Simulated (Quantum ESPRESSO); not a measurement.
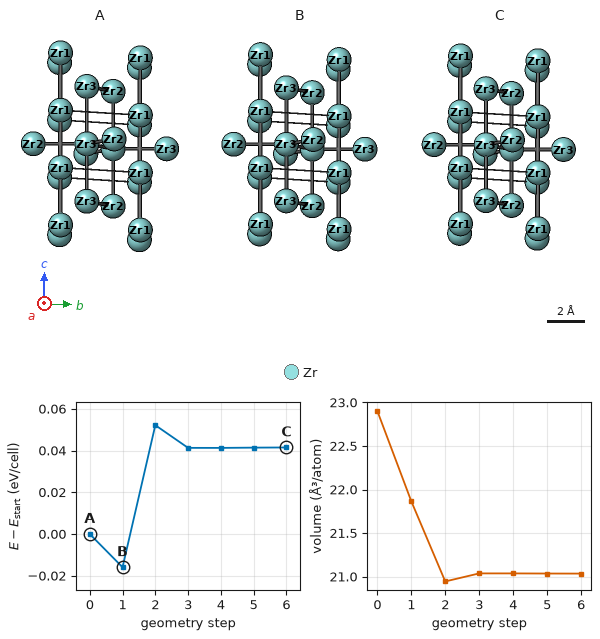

Frames of a relaxation of crystalline Zr (a generated structure, set up in P6/mmm), marked on the history of the run. Style: ball-and-stick. Shown: the cell of the calculation, from a free direction.

The run lets cell and atoms move.

These are results of Kohn-Sham DFT of a periodic cell, PBEsol, GBRV 1.5 PBEsol (Quantum ESPRESSO 7.5), not measurements.

Input file:
```
&CONTROL
  calculation = 'vc-relax'
  prefix = 'pwscf'
  outdir = './tmp'
  pseudo_dir = './pseudo'
  tprnfor = .true.
  tstress = .true.
  disk_io = 'low'
  nstep = 40
  forc_conv_thr = 0.0004
  etot_conv_thr = 1d-05
/
&SYSTEM
  ibrav = 0
  nat = 3
  ntyp = 1
  ecutwfc = 45
  ecutrho = 360
  nbnd = 26
  occupations = 'smearing'
  smearing = 'gaussian'
  degauss = 0.00734986
/
&ELECTRONS
  conv_thr = 6d-10
  electron_maxstep = 120
  mixing_beta = 0.5
/
&IONS
  ion_dynamics = 'bfgs'
/
&CELL
  cell_dynamics = 'bfgs'
  press = 60
  press_conv_thr = 0.3
/
ATOMIC_SPECIES
Zr    91.2240 zr_pbesol_v1.uspp.F.UPF
CELL_PARAMETERS angstrom
   5.0330000000    0.0000000000    0.0000000000
  -2.5165000000    4.3587058572    0.0000000000
   0.0000000000    0.0000000000    3.1320000000
ATOMIC_POSITIONS crystal
Zr     0.0000000000    0.0000000000    0.0000000000
Zr     0.3333333333    0.6666666667    0.5000000000
Zr     0.6666666667    0.3333333333    0.5000000000
K_POINTS automatic
14 14 19 0 0 0
```

Launched with:
```bash
OMP_NUM_THREADS=1 pw.x -in pw.in > pw.out
```

Question: What happens along the run?

Answer: Over 6 geometry steps the energy rises by 41.5 meV per cell of the calculation. With the target pressure of 6 GPa, the enthalpy E + pV changes by −0.168 eV per cell of the calculation. All forces vanish by symmetry, so only the cell relaxes. Pressure: −3.01 GPa at the start and 6.00 GPa at the end. The atoms keep their places relative to the cell (all moves are under 0.005 Å). Cell: a = b 5.033 → 4.883 Å (−3.0 %), c 3.132 → 3.056 Å (−2.4 %). Volume −8.2 %. Some distances before and after: Zr1–Zr2 3.301 → 3.207 Å, Zr2–Zr3 2.906 → 2.819 Å, Zr1–Zr1 3.132 → 3.056 Å. The space group stays P6/mmm (No. 191). From step 0 to 1: volume −4.5 %, energy −15.9 meV per cell of the calculation. From step 1 to 6: volume −3.8 %, energy +57.4 meV per cell of the calculation.

Time and hardware: a run of the PBEsol cell relaxation behind this (3 atoms in its input) took 32 min of wall time on one thread of AMD EPYC 7R43 (Zen 3). The host was shared with other jobs.
